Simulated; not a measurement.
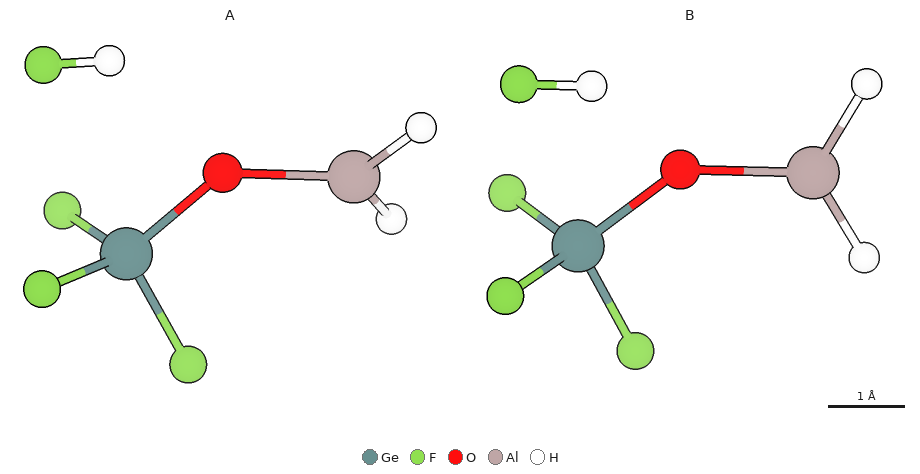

Two geometries of AlGeH$_{3}$OF$_{4}$, drawn at one scale. One is the start of a relaxation, the other its converged end. The picture is a ball-and-stick view, seen at a tilt.

Theory: RKS PBE-D4/def2-SVP. Settings: no spin polarisation; force threshold 0.03 eV/Å; at most 50 steps.

Question: Which one is relaxed?

Answer: Structure B is the relaxed one. The run was meant to prepare an end point of a later path (reaction) calculation, from a guessed geometry; whether the relaxed structure still is that end point isn't judged here. The atom that moves furthest after the best rigid fit is an H atom (0.78 Å). By element the largest moves are H 0.78 Å, F 0.38 Å, Ge 0.16 Å, O 0.10 Å, Al 0.08 Å. Some distances before and after: F–Ge 2.875 → 2.543 Å, F–H 0.933 → 0.958 Å, Al–H 1.598 → 1.587 Å, Ge–O 1.763 → 1.772 Å. Bond angles that change, for instance: Ge–O–Al 128.8° → 135.4°, F–Ge–F 110.6° → 113.4°. Among other motions, groups turn about Al–O by about 25°. Over 16 accepted moves (17 points after the start) the energy falls by 11.2 kJ/mol. The largest force component goes from 0.39 to 0.023 eV/Å. The line search rejected the trial step at point 9 of the run, counted from 0. The run took 34 s on 4 threads of Arm Neoverse V1, on a shared host, peak memory 0.21 GiB.

Limits of the set-up: the start holds two separate molecules, 2.2 Å apart at their closest, whose relative position is a soft coordinate.
